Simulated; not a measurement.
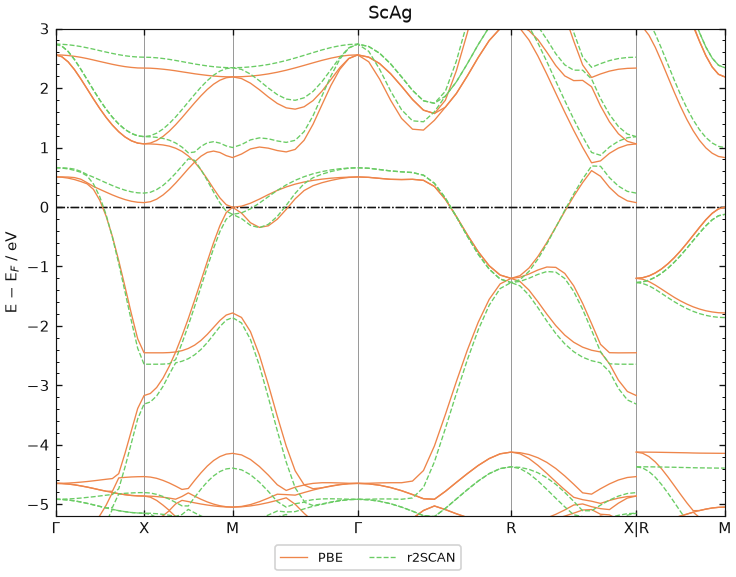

Band structures of ScAg, space group Pm-3m (No. 221), 2 atoms in the cell, by two methods on the same cell. Each is counted from its own Fermi level.

Q: What changes from one method to the other?

A: Both give a metal. The 3 bands that come within 1 eV of the Fermi level differ by 0.12 eV on average and by 0.24 eV at most (at R).

Settings. PBE: DFT PBE, scalar-relativistic, plane waves, PAW, no spin polarisation, 16×16×16 k mesh, 420 eV cutoff, Gaussian smearing of 0.1 eV. r2SCAN: DFT r2SCAN, scalar-relativistic, plane waves, PAW, no spin polarisation, 16×16×16 k mesh, 500 eV cutoff.

Of two timed runs behind this (inputs of 2 atoms), the shorter took 44 s of wall time and the longer 90 s, on one thread of Intel Xeon at 2.5 GHz (Skylake/Cascade Lake). The hosts were shared with other jobs. The program was a development build.
